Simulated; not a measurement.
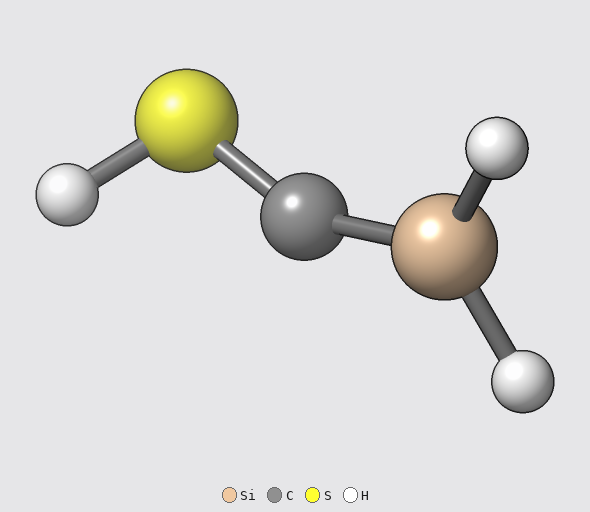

Charge 0, doublet. The geometry was computed by an optimisation with PBE0-D4/def2-TZVP. No frequency run is at hand to confirm it as a minimum. Properties computed with UKS B3LYP-D4/def2-TZVPP.

Question: Give the ⟨S²⟩ of the determinant at this level.

Answer: 0.758.

Run time: the B3LYP-D4/def2-TZVPP run behind this (6 atoms in its input) needed 4.4 s of wall time on 2 threads of Arm Neoverse V1. The host was shared, so the time is rough. The program was a development build.
